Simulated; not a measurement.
```xyz
9

C    -0.5121   -0.2054    0.6941
C     0.2490    0.8103   -0.1296
C     0.2147   -0.6195   -0.5667
F    -0.0171   -0.5797    1.8795
F    -0.4412    1.7242   -0.8023
F     1.3855    1.2892    0.3518
F     1.3225   -1.3349   -0.4505
F    -0.5058   -0.9700   -1.6260
H    -1.6070   -0.1603    0.6328
```

Geometry: PBE0-D4/def2-SVP.

The calculation used isolated molecule in a Gaussian basis; Kohn-Sham density functional theory, functional PBE0.

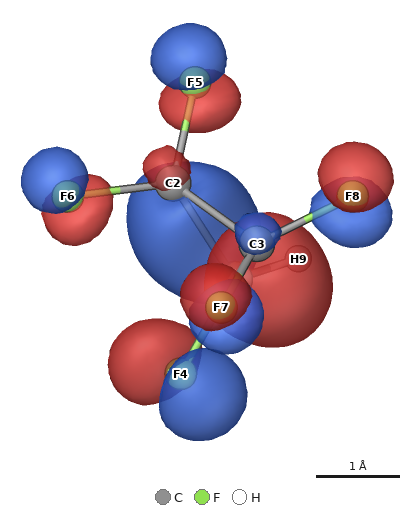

C3HF5 (SMILES FC1C(F)(F)C1(F)F). The HOMO−1 at ±0.15 Å⁻³ᐟ² (red and blue are the two phases), seen at an oblique angle.

> What is the character of this orbital?

It lies mainly on C1 (about 30 %), F4 (about 20 %), C2 (about 10 %), C3 (about 10 %), F5 (about 5 %) and F8 (about 5 %). Its energy is −9.61 eV.

Timing: the run behind this (9 atoms in its input) took 7.8 s on 2 threads of Arm Neoverse V1. The host was shared with other jobs. The program was a development build.
